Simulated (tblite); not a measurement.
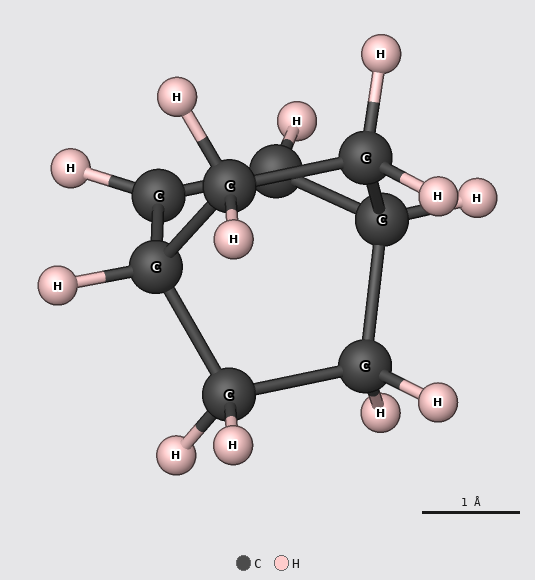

**Figure 1.** The structure as given in the input (ball-and-stick view, seen at a tilt). Bond lengths as drawn: C–C 1.32 to 1.54 Å and C–H 1.08 to 1.09 Å.

**C8H12: molecular dynamics (part 1 of 4)**

C8H12, computed with GFN2-xTB Langevin dynamics, gas phase (tblite 0.8.0).

**The program's output**
```
t/fs     T/K      E/eV
    0.0   246.4   -632.60367
   25.0   211.1   -632.22020
   50.0   219.5   -632.13556
   75.0   237.3   -632.16037
  100.0   264.8   -632.00106
  125.0   216.6   -632.05857
  150.0   356.2   -632.06426
  175.0   369.1   -631.87045
  200.0   324.0   -631.66515
  225.0   372.4   -632.10196
  250.0   326.0   -632.06688
  275.0   275.1   -632.00243
  300.0   290.3   -632.02628
  325.0   259.6   -631.82370
  350.0   225.8   -631.87866
  375.0   265.6   -632.01254
  400.0   296.9   -631.92804
  425.0   321.4   -632.05030
  450.0   339.3   -631.97746
  475.0   299.2   -631.92820
  500.0   284.2   -631.89144
  525.0   282.6   -631.93148
  550.0   228.7   -631.76875
  575.0   325.7   -631.91528
  600.0   335.9   -632.05234
  625.0   243.6   -631.68308
  650.0   294.3   -631.90719
  675.0   297.6   -631.98080
  700.0   335.6   -631.95728
  725.0   333.0   -631.81179
  750.0   325.8   -631.74479
  775.0   345.3   -632.00244
  800.0   256.9   -631.97091
  825.0   297.9   -631.97710
  850.0   222.1   -631.93740
  875.0   316.6   -632.05311
  900.0   259.3   -631.96570
  925.0   289.2   -632.09680
  950.0   208.0   -631.88192
  975.0   199.9   -631.92458
 1000.0   228.8   -631.85982
```

**Trajectory as extended XYZ (Å, eV, eV/Å), 40 of the 41 frames kept, from step=0 to step=40**
```
20
Properties=species:S:1:pos:R:3:forces:R:3 step=0 time_fs=0.0 energy=-632.60367 temperature=246.4
C    -1.0020   -1.2452   -0.5509    0.0000   0.0025  -0.0018
C    -0.2842   -0.6911   -1.5163    0.0058  -0.0043  -0.0007
C     0.6126    0.4147   -1.0574    0.0008   0.0024  -0.0014
C    -0.2637    1.4915   -0.3935    0.0012   0.0006   0.0043
C    -1.0946    0.8499    0.7260   -0.0043   0.0010   0.0043
C    -0.7707   -0.6524    0.8028   -0.0016   0.0003   0.0032
C     0.7249   -0.7941    1.1357    0.0009  -0.0008   0.0009
C     1.5571   -0.1523    0.0172   -0.0024   0.0029  -0.0024
H    -1.7017   -2.0528   -0.6916    0.0005  -0.0022  -0.0011
H    -0.3169   -0.9854   -2.5526   -0.0024  -0.0024  -0.0049
H     1.1886    0.8482   -1.8780    0.0024  -0.0006  -0.0026
H    -0.9136    1.9388   -1.1473    0.0050   0.0007   0.0034
H     0.3779    2.2797    0.0032    0.0029   0.0040  -0.0045
H    -0.8727    1.3123    1.6890    0.0055   0.0017   0.0013
H    -2.1610    0.9781    0.5351   -0.0064  -0.0055  -0.0021
H    -1.3774   -1.1324    1.5738   -0.0035  -0.0002   0.0037
H     0.9247   -0.3122    2.0939   -0.0010   0.0044   0.0031
H     0.9700   -1.8520    1.2393    0.0008  -0.0072  -0.0013
H     2.2201   -0.8882   -0.4403   -0.0033   0.0014  -0.0018
H     2.1775    0.6552    0.4089   -0.0008   0.0013   0.0005
20
Properties=species:S:1:pos:R:3:forces:R:3 step=1 time_fs=25.0 energy=-632.22020 temperature=211.1
C    -1.0019   -1.2583   -0.5341   -0.0731  -0.4659   0.0122
C    -0.2794   -0.6896   -1.4834    0.3035   0.3907   0.2477
C     0.5812    0.4673   -1.0496   -0.6304  -0.1620   0.2306
C    -0.3230    1.4796   -0.3929   -0.7837   1.8329  -0.2263
C    -1.0742    0.8602    0.7709   -0.7567  -0.5443   0.2446
C    -0.7957   -0.6707    0.8024   -0.1024   0.3582   1.8373
C     0.7226   -0.7875    1.1450   -0.5205   1.0457   0.4299
C     1.4942   -0.0867    0.0255    1.7737   0.8390   1.0255
H    -1.6180   -2.1444   -0.6373    0.0403   0.2424  -0.1893
H    -0.2079   -0.9941   -2.4905   -0.2019  -0.3635  -0.8078
H     1.1468    0.9039   -1.8683    0.0539   0.0169  -0.0902
H    -1.0603    1.9230   -1.1116    0.5004  -0.5587   0.2295
H     0.2467    2.3605   -0.0472    0.0911  -0.3688  -0.0322
H    -0.7842    1.2489    1.7312    0.5553   0.2797   0.3902
H    -2.1420    1.1289    0.7277    0.1184  -0.5410  -0.3118
H    -1.3590   -1.1697    1.6592    0.3185   0.5371  -1.1607
H     0.9318   -0.3382    2.1643   -0.2706  -0.3633  -1.1304
H     0.9758   -1.8216    1.1900    0.2595  -0.7874   0.0845
H     2.1303   -0.7709   -0.5056    0.5354  -0.6077   0.0428
H     2.2147    0.6919    0.4905   -1.2109  -0.7798  -0.8264
20
Properties=species:S:1:pos:R:3:forces:R:3 step=2 time_fs=50.0 energy=-632.13556 temperature=219.5
C    -0.9810   -1.2432   -0.4615   -0.6787   0.3593  -0.2435
C    -0.3358   -0.6931   -1.4729    0.3903   1.2727   0.2420
C     0.4951    0.4708   -0.9811   -0.3434   0.6951  -0.1777
C    -0.4919    1.5325   -0.3569    0.5875  -1.0249   0.3566
C    -1.1506    0.8422    0.8302   -1.9009  -0.1704   0.1201
C    -0.8173   -0.6391    0.8741    1.6787  -1.0296   1.0913
C     0.7342   -0.7672    1.1599   -0.7676   0.2833   0.2114
C     1.4958   -0.0031    0.0883    0.1981   0.2478  -0.1577
H    -1.7636   -1.9330   -0.5217   -0.7183  -1.2364  -0.4980
H    -0.4706   -0.8315   -2.5374    0.1131  -0.3892   0.3002
H     1.0443    1.0058   -1.7405    0.2033  -0.0950  -0.6355
H    -1.2484    1.8932   -1.0508    0.1346  -0.3003  -0.2684
H     0.0924    2.3902   -0.0630    0.2238   0.2763   0.2665
H    -0.9352    1.2123    1.8090    0.6223   0.7278   0.4905
H    -2.2633    0.9364    0.7706    0.5359  -0.0536  -0.2115
H    -1.3607   -1.2291    1.6833    0.4064   0.9182  -0.9177
H     0.9951   -0.3858    2.1525   -0.2088  -0.0597  -0.0740
H     0.9751   -1.8094    1.1274    0.1752  -0.6868   0.0696
H     2.3043   -0.5935   -0.4080   -0.6539   0.2702   0.4454
H     1.9682    0.8574    0.5803    0.0023  -0.0046  -0.4096
20
Properties=species:S:1:pos:R:3:forces:R:3 step=3 time_fs=75.0 energy=-632.16037 temperature=237.3
C    -1.0907   -1.2174   -0.4329    0.6836  -0.3126   0.2798
C    -0.4236   -0.5812   -1.3763    0.9704   0.0663  -1.4726
C     0.4372    0.5804   -0.9625   -0.5064  -0.2069   0.0035
C    -0.4862    1.5843   -0.2733    0.1886  -0.1482   1.6815
C    -1.2263    0.8132    0.8768    0.8632   0.0942   0.7993
C    -0.8097   -0.6803    0.9334    1.0193   0.2442   0.5593
C     0.7636   -0.7206    1.2134   -1.2548  -1.0782  -2.7999
C     1.4499    0.0920    0.0903   -0.0768  -1.3913  -0.5261
H    -1.6551   -2.1175   -0.6035   -0.1663   0.0543   0.0836
H    -0.3202   -0.8759   -2.4346   -0.5481   0.0469   0.6517
H     0.9230    1.1001   -1.7986    0.0859  -0.4147   0.0641
H    -1.2284    1.9995   -0.9377   -0.0302   0.0912  -0.3188
H     0.1456    2.4204    0.1335   -0.6758  -0.6256  -0.2269
H    -1.0531    1.2727    1.8742    0.0637  -0.1148  -0.5904
H    -2.2799    0.7910    0.7268   -0.8905   0.3427  -0.2640
H    -1.2842   -1.2623    1.7560   -0.0429   0.5870  -0.5616
H     0.9668   -0.3167    2.1625    0.2702   0.1024   1.0697
H     1.0759   -1.7897    1.0515   -0.2221   0.9280   0.7952
H     2.2552   -0.5340   -0.3534   -0.5600   0.3521  -0.0620
H     1.9132    0.9488    0.4629    0.8291   1.3830   0.8346
20
Properties=species:S:1:pos:R:3:forces:R:3 step=4 time_fs=100.0 energy=-632.00106 temperature=264.8
C    -0.9861   -1.2444   -0.4143   -1.3115  -1.0362   0.1414
C    -0.4107   -0.5789   -1.3824    0.6773   1.6431   0.5005
C     0.3776    0.6355   -0.8839   -0.2912   0.2850  -1.9749
C    -0.5178    1.5878   -0.0956    0.5484   0.2884   0.8378
C    -1.2831    0.8161    0.9835    1.3731   0.1550   0.4399
C    -0.8074   -0.6260    0.9187    0.6045  -0.3718   0.2726
C     0.6776   -0.6621    1.1786    1.2058   0.0355   0.2198
C     1.4133    0.0988    0.0839    1.8057   0.6066  -0.4961
H    -1.5510   -2.1929   -0.5309    0.3768   0.8464   0.0476
H    -0.4797   -0.7716   -2.4068    0.0799  -0.3965  -1.1419
H     0.8027    1.2633   -1.7596   -0.2406  -1.1744   1.1767
H    -1.2034    2.0883   -0.7711    0.1603   0.4174   0.1004
H     0.2038    2.2603    0.4651   -1.0479  -0.0814  -1.0518
H    -0.9722    1.2774    1.9605   -0.8476  -0.6588  -0.5891
H    -2.3307    0.7630    0.8384   -1.0196   0.5806   0.0136
H    -1.2058   -1.2001    1.7105   -1.1026  -0.7087   0.8220
H     0.8553   -0.2121    2.1539    0.2480  -0.1152   0.1384
H     1.0078   -1.7120    1.1816    0.0145   0.3121   0.2146
H     2.1312   -0.5841   -0.4489   -0.5542   0.6166   0.3928
H     2.0286    0.9984    0.4346   -0.6792  -1.2437  -0.0644
20
Properties=species:S:1:pos:R:3:forces:R:3 step=5 time_fs=125.0 energy=-632.05857 temperature=216.6
C    -1.0265   -1.2105   -0.4189    0.2599   0.4542  -0.4773
C    -0.4272   -0.5074   -1.3763    0.4807   0.8426   0.5851
C     0.3483    0.6927   -0.8536   -0.8215  -0.0325   0.0841
C    -0.5923    1.5802    0.0250   -0.1888  -0.6131  -0.9150
C    -1.3817    0.7632    1.0515    0.1871  -1.3046  -0.8257
C    -0.8533   -0.7010    0.9796    1.3315   0.1212  -0.0501
C     0.6923   -0.6552    1.2583   -0.0431   2.3052   0.7108
C     1.3979    0.0677    0.0735    1.5337   1.3095   0.6300
H    -1.5917   -2.0818   -0.6541   -0.2852  -0.4689   0.1667
H    -0.3230   -0.7321   -2.4244   -0.3922  -0.1898   0.0444
H     0.7404    1.3456   -1.6742    0.0547  -0.7091   0.6666
H    -1.3164    2.0382   -0.6499    0.2490   0.4374   0.0368
H     0.0484    2.3016    0.5186   -0.1689   0.3081  -0.0440
H    -1.1659    1.2091    1.9927   -0.3068  -0.0160   0.9897
H    -2.4669    0.7001    0.8415    0.5436   0.4094   0.1583
H    -1.2409   -1.3792    1.7275   -0.6468   0.0618   0.1357
H     0.8485   -0.0512    2.2350   -0.2819  -0.6533  -1.3955
H     1.1291   -1.6041    1.4889    0.0332  -0.6857  -0.3240
H     1.9974   -0.6324   -0.5327   -0.0916   0.1996   0.4127
H     2.1442    0.9287    0.4494   -1.4465  -1.7763  -0.5893
20
Properties=species:S:1:pos:R:3:forces:R:3 step=6 time_fs=150.0 energy=-632.06426 temperature=356.2
C    -1.0017   -1.2177   -0.3797   -0.4434  -0.8030  -2.3857
C    -0.5177   -0.3948   -1.3119    0.6111  -0.4318  -0.6262
C     0.3417    0.6977   -0.7419   -1.8296  -0.1242   1.0720
C    -0.6947    1.5616    0.0967    0.6835  -2.1019  -0.9459
C    -1.4131    0.6144    1.0394   -0.9946  -0.2468   0.6727
C    -0.7730   -0.7904    0.9893    0.2195  -0.2483   1.7613
C     0.7306   -0.6530    1.2972    0.2884  -0.0314   0.4586
C     1.4235    0.0111    0.1015    0.0654   1.2551   0.6895
H    -1.6045   -2.0931   -0.6709    0.2999   0.4665   0.4612
H    -0.5544   -0.4859   -2.4239   -0.2571  -0.1753   1.1955
H     0.7383    1.2816   -1.5120    0.8398   1.0155  -1.0754
H    -1.4022    1.9559   -0.5932   -0.4837   0.4553  -0.6923
H    -0.2213    2.3575    0.5713    0.9155   1.1739   0.9727
H    -1.4397    1.0406    2.0523    0.0535  -0.3025  -0.1334
H    -2.4663    0.4700    0.7003    0.5279   0.2577   0.3670
H    -1.1691   -1.5177    1.7497   -0.1512   0.7945  -0.5881
H     0.8353   -0.1454    2.2763   -0.0215   0.4344  -0.6751
H     1.1732   -1.6211    1.5231   -0.0081  -0.3556  -0.4046
H     1.8480   -0.7219   -0.5711    0.4386  -0.2310   0.1625
H     2.2140    0.7548    0.4206   -0.7540  -0.8012  -0.2864
20
Properties=species:S:1:pos:R:3:forces:R:3 step=7 time_fs=175.0 energy=-631.87045 temperature=369.1
C    -0.9723   -1.2152   -0.4282   -0.1190  -0.4460  -0.6569
C    -0.4817   -0.4050   -1.3470    0.2005   0.5839   1.3718
C     0.2917    0.7060   -0.7197   -1.4227   0.5879   0.1787
C    -0.7047    1.4821    0.2026    2.0976   0.8682   0.9337
C    -1.3987    0.5112    1.1169   -1.0435   1.2331   2.1249
C    -0.7773   -0.8187    0.9652    1.5306  -1.4906   1.2475
C     0.7317   -0.6608    1.3067    0.2929  -2.3322  -2.0610
C     1.3844    0.0677    0.1193   -1.5639  -1.0842  -0.2066
H    -1.5406   -2.0812   -0.6438   -0.4758  -0.6217  -0.2433
H    -0.7089   -0.4123   -2.3556   -0.0698  -0.2803  -1.6510
H     0.7423    1.4049   -1.3985    0.1055   0.2890  -0.6350
H    -1.3689    2.1501   -0.3181   -0.2356  -0.0364  -0.3864
H    -0.0135    2.1307    0.8195   -0.7522  -0.2813  -0.4333
H    -1.3672    0.8092    2.2436    0.0645  -0.1416  -1.7207
H    -2.4495    0.3939    0.8840   -0.4125   0.2743  -0.1553
H    -1.2186   -1.5243    1.6719   -0.0882  -0.1726  -0.0194
H     0.8456   -0.2064    2.2247    0.0970   1.6626   1.6906
H     1.2289   -1.6471    1.5078   -0.4871   0.3431  -0.6740
H     1.8886   -0.5298   -0.6278    0.5147  -0.6961   0.4629
H     2.0026    0.8040    0.4725    1.7670   1.7408   0.8330
20
Properties=species:S:1:pos:R:3:forces:R:3 step=8 time_fs=200.0 energy=-631.66515 temperature=324.0
C    -1.0404   -1.3312   -0.4602    0.5847   1.1059   1.6542
C    -0.5115   -0.4655   -1.3066    0.5926   0.8269   0.4361
C     0.2162    0.7404   -0.7001   -0.1022   0.3068  -0.9813
C    -0.6835    1.5376    0.2646    0.9804   1.1818   1.1140
C    -1.3416    0.5192    1.2500   -1.2591   0.1541   0.8773
C    -0.8797   -0.9416    1.0148    2.5161   1.3467  -1.1781
C     0.6987   -0.7311    1.2749    0.1305  -2.0284  -1.3488
C     1.3356    0.1539    0.1774   -0.4006  -0.1120  -0.0553
H    -1.4775   -2.2559   -0.7091   -0.4578  -0.6708  -0.2537
H    -0.4440   -0.6182   -2.3644   -0.1554   0.0171  -0.2625
H     0.6622    1.3871   -1.5536   -0.7184  -0.7566   1.3795
H    -1.4523    2.1655   -0.2434    0.4625  -0.7032   0.2311
H     0.0204    2.3421    0.8048   -1.3701  -1.6745  -0.8000
H    -1.3208    0.7161    2.4047    0.5338   0.1091  -2.0478
H    -2.4114    0.5511    1.0238   -0.1620  -0.0194   0.0168
H    -1.3154   -1.6330    1.7066   -0.1736  -0.2725   0.2839
H     0.8494   -0.2619    2.2039   -0.2514   0.7049   1.1843
H     1.3203   -1.6679    1.3753   -0.9807   0.3582  -0.4069
H     2.0251   -0.3334   -0.5343   -0.0940  -0.1569   0.7741
H     1.8391    0.9236    0.7598    0.3248   0.2828  -0.6168
20
Properties=species:S:1:pos:R:3:forces:R:3 step=9 time_fs=225.0 energy=-632.10196 temperature=372.4
C    -1.0309   -1.2969   -0.3392   -0.9905  -0.1656  -0.1783
C    -0.5590   -0.4379   -1.2395    0.3282  -0.7683  -1.0023
C     0.1704    0.7452   -0.6371    0.2337   0.1994  -1.3211
C    -0.8123    1.5147    0.2515    0.1437   1.3841   0.2619
C    -1.3920    0.5591    1.3010   -0.6582   0.3427  -0.1821
C    -0.8046   -0.8164    1.0704   -0.3512  -1.2679   0.4409
C     0.7055   -0.8290    1.2526    0.8257  -0.2074   0.2855
C     1.2877    0.1607    0.2732   -0.0613   1.6475  -0.0134
H    -1.6492   -2.2260   -0.5219    0.9873   1.2098   0.0763
H    -0.5320   -0.6475   -2.3564   -0.1821   0.4765   1.5487
H     0.5634    1.3989   -1.5156   -0.3299  -0.8016   1.6204
H    -1.6053    1.9951   -0.3632    0.3666  -0.4569   0.2934
H    -0.2734    2.3775    0.7493   -0.3951  -0.8639  -0.4335
H    -1.1854    0.8330    2.3306    0.3467   0.3563   0.0885
H    -2.5014    0.5351    1.2541    0.5105  -0.1449  -0.2659
H    -1.2355   -1.5037    1.7968   -0.2169  -0.2258   0.0958
H     1.1207   -0.5908    2.2572   -0.8829  -0.0814  -0.3048
H     1.0825   -1.8234    1.0355   -0.0853  -0.3675  -0.0851
H     2.0662   -0.2054   -0.3581    0.5132  -0.5955  -0.3448
H     1.7385    0.9386    0.9076   -0.1023   0.3306  -0.5802
20
Properties=species:S:1:pos:R:3:forces:R:3 step=10 time_fs=250.0 energy=-632.06688 temperature=326.0
C    -1.1030   -1.2012   -0.2531   -0.3610  -1.1280   0.6832
C    -0.5634   -0.4263   -1.1578   -0.1982  -0.3072  -0.6765
C     0.1852    0.7063   -0.5849    0.6056   0.6363  -0.8749
C    -0.8303    1.4995    0.2174   -1.0762  -0.5962  -0.3609
C    -1.3918    0.6071    1.3256   -0.6715  -1.9070  -2.1091
C    -0.7957   -0.8300    1.1595   -1.2842  -0.1252   0.4801
C     0.6982   -0.9028    1.2489    2.2597   0.3671   1.2555
C     1.2923    0.1871    0.3500   -0.6015   0.9879   0.2829
H    -1.6356   -2.1157   -0.4313   -0.2759  -0.0559  -0.2438
H    -0.7364   -0.5733   -2.2078    0.2273   0.1319  -0.2138
H     0.6064    1.3130   -1.4113    0.0105   0.0021   0.4981
H    -1.6060    1.8636   -0.4741    0.0627  -0.1310   0.2674
H    -0.4026    2.3257    0.6970    0.8342   1.3919   0.4087
H    -1.1389    0.9729    2.2355    0.8706   1.1118   2.8119
H    -2.4896    0.5072    1.3195    0.2908   0.0963  -0.2992
H    -1.2585   -1.5433    1.8762    0.1258   0.4657  -0.2769
H     1.1946   -0.8201    2.3102   -1.2379  -0.1165  -1.5876
H     1.0273   -1.8642    0.8302   -0.1527   0.0252   0.3524
H     2.0939   -0.1686   -0.2455    0.7920  -0.5596  -0.5064
H     1.6886    1.0545    0.9019   -0.2201  -0.2896   0.1091
20
Properties=species:S:1:pos:R:3:forces:R:3 step=11 time_fs=275.0 energy=-632.00243 temperature=275.1
C    -1.1970   -1.2540   -0.2183    0.4469  -0.0982   1.2972
C    -0.5936   -0.5411   -1.1389    0.7949   1.2666   0.2312
C     0.2043    0.6793   -0.6374   -0.5225  -1.1807   1.2665
C    -0.7749    1.5123    0.2406   -1.1683  -0.9214  -1.7212
C    -1.2834    0.6897    1.3923    0.0695  -2.5772  -0.1460
C    -0.8190   -0.8712    1.1893   -1.1276   0.9987   0.8194
C     0.6943   -0.8466    1.3138    1.6582   0.8324   0.5365
C     1.3294    0.2625    0.3664   -0.6347  -1.4752  -0.8363
H    -1.8273   -2.0929   -0.4030   -0.2468  -0.3321  -0.0779
H    -0.6980   -0.7374   -2.1827    0.0244   0.1552  -0.4173
H     0.5634    1.2069   -1.4865    0.4638   0.7086  -0.4836
H    -1.6631    1.6643   -0.3953    0.2824   0.4677  -0.0825
H    -0.4247    2.4633    0.5648    0.6332   0.5678   0.0626
H    -0.8994    1.0430    2.3229    0.1568   0.0638   0.6965
H    -2.3714    0.6874    1.3925   -0.0128   0.0509   0.2994
H    -1.2810   -1.5650    1.9896    0.5501   1.1468  -1.1425
H     0.9972   -0.5794    2.3753   -0.3995  -0.4536  -1.0276
H     1.1598   -1.8303    1.0680   -0.4945   0.6215   0.1944
H     2.1660   -0.2232   -0.2099   -0.5509   0.7241   0.6724
H     1.6505    1.1681    0.8989    0.0776  -0.5656  -0.1413
20
Properties=species:S:1:pos:R:3:forces:R:3 step=12 time_fs=300.0 energy=-632.02628 temperature=290.3
C    -1.1155   -1.2373   -0.1009   -0.1576  -0.1163  -0.8974
C    -0.5321   -0.5656   -1.1088   -0.7169  -0.4975   1.6467
C     0.1935    0.6378   -0.6194    0.0107  -0.5467   0.1811
C    -0.8125    1.4316    0.2686    0.6412   1.4620  -1.3013
C    -1.2203    0.6809    1.4816    1.9463  -0.2330   2.0933
C    -0.7489   -0.7765    1.2670   -1.7783  -0.7459   1.3751
C     0.7430   -0.8058    1.3488    0.6328  -0.7149  -1.4968
C     1.3111    0.1822    0.3422    0.4008  -0.3808  -1.1380
H    -1.8037   -2.0564   -0.2933    0.3052   0.0147   0.2819
H    -0.6247   -0.8755   -2.1194   -0.0301   0.1692  -0.5775
H     0.6168    1.1997   -1.4527   -0.1444   0.3501   0.1887
H    -1.6839    1.6529   -0.3361   -0.1101   0.3551  -0.2394
H    -0.2979    2.3670    0.5858   -0.5251  -0.2744  -0.4895
H    -0.5521    1.1227    2.3281   -1.2728  -0.8832  -0.7606
H    -2.2534    0.7560    1.8140    0.0299   0.0187  -0.3980
H    -1.1317   -1.4131    2.1378    0.0413   0.4688  -1.2627
H     1.0269   -0.5059    2.2942    0.7469   0.4134   2.1659
H     1.1036   -1.8454    1.1764   -0.1260   0.6417  -0.0181
H     2.1384   -0.2942   -0.2155   -0.2887   0.2982   0.0931
H     1.6766    1.0964    0.7728    0.3949   0.2009   0.5534
```

Time and hardware: the tblite run behind this (20 atoms in its input) needed 23 s on one thread of Intel Xeon at 2.7 GHz, with a peak memory of 0.18 GiB. The host was shared with other jobs.
